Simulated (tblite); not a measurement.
**SiH2Cl2O2 (Si(OH)2Cl2) at GFN2-xTB**

Aim: the vertical singlet–triplet gap of SiH2Cl2O2 (Si(OH)2Cl2) at GFN2-xTB, from 2 runs. 

The results are computed with tblite 0.8.0.

15 further runs of the same task are left out: 15 set aside as unsound or not needed.

### 1 The system as given

SiH2Cl2O2 has 7 atoms, charge 0, and is taken as a singlet. SMILES: `O[Si](O)(Cl)Cl`. Geometry: relaxed at GFN2-xTB. This is one conformer, not always the lowest.

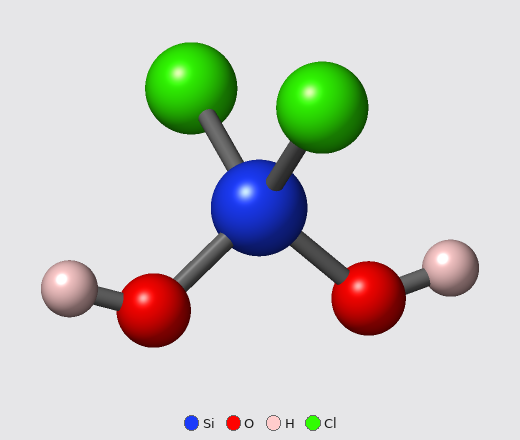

Viewed from a chosen angle; silicon blue, oxygen red, hydrogen pink, chlorine green.

### 2 Energy and forces at GFN2-xTB

Input file molecule.xyz:

```xyz
7

Si    -0.141010     0.007870    -0.099080
O     -0.023280     0.000500     1.506290
H     -0.764050    -0.133420     2.091720
O      1.408980    -0.018410    -0.532900
H      1.702560     0.088590    -1.434480
Cl    -1.061580     1.676700    -0.759100
Cl    -1.121620    -1.621830    -0.772470
```

Input file calc.py:

```python
import json
import numpy as np
from ase.io import read
from tblite.ase import TBLite
from ase.units import kJ, mol as mol_
from ase.units import Debye

mol = read("molecule.xyz")
start = mol.get_positions()

mol.calc = TBLite(method="GFN2-xTB", accuracy=0.1, spin_polarization=1.0)
print(f"E: {mol.get_potential_energy() / (kJ / mol_):.6f} kJ/mol")
print(f"Dipole: {np.linalg.norm(mol.get_dipole_moment()) / Debye:.4f} D")
for a, q in zip(mol, mol.get_charges()):
    print(f"{a.symbol}{a.index + 1} {q:+.4f}")
print("Forces (eV/angstrom):")
for a, F in zip(mol, mol.get_forces()):
    print(f"{a.symbol:<2} {F[0]:11.6f} {F[1]:11.6f} {F[2]:11.6f}")
json.dump(dict(energy=mol.get_potential_energy(), forces=mol.get_forces().tolist(), dipole=mol.get_dipole_moment().tolist(), charges=mol.get_charges().tolist(),
               symbols=mol.get_chemical_symbols(), start=start.tolist(), final=mol.positions.tolist()), open("results.json", "w"))
```

Command:

```bash
python calc.py
```

Output:

```text
------------------------------------------------------------
  cycle        total energy    energy error   density error
------------------------------------------------------------
      1     -19.72516582632  -1.9805066E+01   2.2322431E-01
      2     -20.09512660648  -3.6996078E-01   1.0450425E-01
      3     -20.12599526528  -3.0868659E-02   6.1110197E-02
      4     -20.15097846459  -2.4983199E-02   2.1914939E-02
      5     -20.15440147448  -3.4230099E-03   1.2303846E-02
      6     -20.15573878693  -1.3373124E-03   6.4565067E-03
      7     -20.15626047727  -5.2169034E-04   2.1828489E-03
      8     -20.15632530580  -6.4828527E-05   9.3562617E-04
      9     -20.15631099189   1.4313913E-05   1.0654913E-03
     10     -20.15632727702  -1.6285131E-05   2.8163966E-04
     11     -20.15632781770  -5.4067661E-07   2.4178136E-04
     12     -20.15632860307  -7.8537220E-07   6.0096077E-05
     13     -20.15632865268  -4.9609984E-08   1.0714071E-05
     14     -20.15632865024   2.4391191E-09   1.5742193E-05
     15     -20.15632865342  -3.1781369E-09   4.4854940E-06
     16     -20.15632865342  -7.5921491E-12   4.1681392E-06
     17     -20.15632865363  -2.0592950E-10   1.6993496E-06
------------------------------------------------------------

 total:                                   0.033 sec
E: -52920.433599 kJ/mol
Dipole: 0.4943 D
Si1 +0.6343
O2 -0.4201
H3 +0.3314
O4 -0.4199
H5 +0.3312
Cl6 -0.2274
Cl7 -0.2295
Forces (eV/angstrom):
Si   -0.003385   -0.002314    0.020397
O     0.004100   -0.002457    0.005424
H    -0.002856    0.003438   -0.008611
O     0.006353    0.003990   -0.034073
H     0.000261   -0.001778    0.022557
Cl   -0.001958   -0.004672   -0.002551
Cl   -0.002515    0.003792   -0.003144
```

Run time: 1.7 s. Hardware: 1 thread of Intel Xeon at 2.50GHz (Skylake/Cascade Lake), shared host.

### 3 The triplet at the same level

Input file job.py:

```python
import json
import numpy as np
from tblite.interface import Calculator

symbols = ["Si", "O", "H", "O", "H", "Cl", "Cl"]
numbers = np.array([14, 8, 1, 8, 1, 17, 17])
positions = np.array([  # bohr
    [-0.266470, 0.014872, -0.187234],
    [-0.043993, 0.000945, 2.846476],
    [-1.443845, -0.252127, 3.952778],
    [2.662586, -0.034790, -1.007035],
    [3.217372, 0.167411, -2.710774],
    [-2.006095, 3.168504, -1.434491],
    [-2.119555, -3.064815, -1.459757],
])

xtb = Calculator("GFN2-xTB", numbers, positions, charge=0, uhf=2)
xtb.set("accuracy", 0.1)
xtb.add("spin-polarization", 1.0)
wfn = xtb.singlepoint()

print(f"Total energy: {wfn.get('energy'):.8f} Eh")
eps = np.atleast_2d(wfn.get("orbital-energies")) * 27.211386
occ = np.atleast_2d(wfn.get("orbital-occupations"))
filled = occ.sum(axis=0) if eps.shape[0] == 1 else occ[0]
homo = np.nonzero(filled > 0.5)[0].max()
print(f"HOMO {eps[0, homo]:.4f} eV")
if homo + 1 < eps.shape[1]:
    print(f"LUMO {eps[0, homo + 1]:.4f} eV, gap {eps[0, homo + 1] - eps[0, homo]:.4f} eV")
mu = wfn.get("dipole") * 2.541746
print(f"Dipole moment: {np.linalg.norm(mu):.4f} D, components " + " ".join(f"{c:.4f}" for c in mu))
q = wfn.get("charges")
g = wfn.get("gradient")
print("atom     charge      dE/dx        dE/dy        dE/dz   (Eh/bohr)")
for i, s in enumerate(symbols):
    print(f"{s:<2}{i + 1:<3} {q[i]:9.4f} {g[i, 0]:12.7f} {g[i, 1]:12.7f} {g[i, 2]:12.7f}")
print(f"gradient norm {np.linalg.norm(g):.6f} Eh/bohr")
out = {k: np.asarray(wfn.get(k)).tolist() for k in ("energy", "gradient", "charges", "dipole", "orbital-energies", "orbital-occupations")}
out.update(symbols=symbols, positions=(positions * 0.529177210903).tolist())
json.dump(out, open("results.json", "w"))
```

Command:

```bash
python job.py
```

Output:

```text
------------------------------------------------------------
  cycle        total energy    energy error   density error
------------------------------------------------------------
      1     -19.56396216207  -1.9643862E+01   2.4173224E-01
      2     -19.81133590376  -2.4737374E-01   1.3654543E-01
      3     -19.82970120968  -1.8365306E-02   8.7491527E-02
      4     -19.86454789833  -3.4846689E-02   4.6995301E-02
      5     -19.81786934648   4.6678552E-02   9.9346220E-02
      6     -19.86260299080  -4.4733644E-02   3.3592129E-02
      7     -19.86558125050  -2.9782597E-03   1.4685020E-02
      8     -19.86625336166  -6.7211116E-04   8.6522453E-03
      9     -19.86553799913   7.1536253E-04   1.5765235E-02
     10     -19.86528230386   2.5569527E-04   1.8259466E-02
     11     -19.86506396207   2.1834179E-04   1.8920631E-02
     12     -19.86652498225  -1.4610202E-03   7.0389685E-03
     13     -19.86675785883  -2.3287659E-04   1.4634201E-03
     14     -19.86676131491  -3.4560825E-06   5.5571056E-04
     15     -19.86676016016   1.1547493E-06   7.3445757E-04
     16     -19.86676188834  -1.7281780E-06   2.5645266E-04
     17     -19.86676219605  -3.0770315E-07   6.8375709E-05
     18     -19.86676216177   3.4279690E-08   1.0859583E-04
     19     -19.86676220626  -4.4492708E-08   5.1412632E-05
     20     -19.86676220206   4.1971155E-09   5.6011286E-05
     21     -19.86676221716  -1.5093775E-08   1.0488157E-05
     22     -19.86676221512   2.0311717E-09   2.3076186E-05
     23     -19.86676221698  -1.8539588E-09   1.1996916E-05
     24     -19.86676221765  -6.6697936E-10   1.6468254E-06
------------------------------------------------------------

 total:                                   0.039 sec
Total energy: -19.86676222 Eh
HOMO -4.1860 eV
LUMO -3.3844 eV, gap 0.8015 eV
Dipole moment: 0.4965 D, components 0.3801 -0.0569 0.3144
atom     charge      dE/dx        dE/dy        dE/dz   (Eh/bohr)
Si1      0.4691   -0.0215489   -0.0001980   -0.0136805
O 2     -0.4472   -0.0007487    0.0006437   -0.0107158
H 3      0.3014   -0.0008969   -0.0006164   -0.0008637
O 4     -0.4488   -0.0117180   -0.0002490    0.0030161
H 5      0.3017   -0.0011757    0.0005728   -0.0012005
Cl6     -0.0872    0.0166444   -0.0807052    0.0109845
Cl7     -0.0890    0.0194438    0.0805522    0.0124600
gradient norm 0.121868 Eh/bohr
```

Run time: 0.33 s. Hardware: 1 thread of Intel Xeon at 2.50GHz (Skylake/Cascade Lake), shared host.

### 4 Summary of results

Level: GFN2-xTB.

| quantity | value |
| --- | --- |
| singlet: total energy | -20.15633 Eh |
| singlet: dipole moment | 0.49 D |
| singlet: largest force on an atom | 0.035 eV/Å |
| triplet: total energy | -19.86676 Eh |
| triplet: dipole moment | 0.50 D |
| triplet: HOMO energy (as the program lists it) | -4.19 eV |
| triplet: LUMO energy (as the program lists it) | -3.38 eV |
| triplet: largest force on an atom | 4.309 eV/Å |
| vertical energy of the triplet above the singlet | 7.879 eV |

**Reading.** At this shape the triplet lies 7.88 eV (182 kcal/mol) above the singlet. Mulliken charges (singlet) run from -0.42 on O2 to +0.63 on Si1.
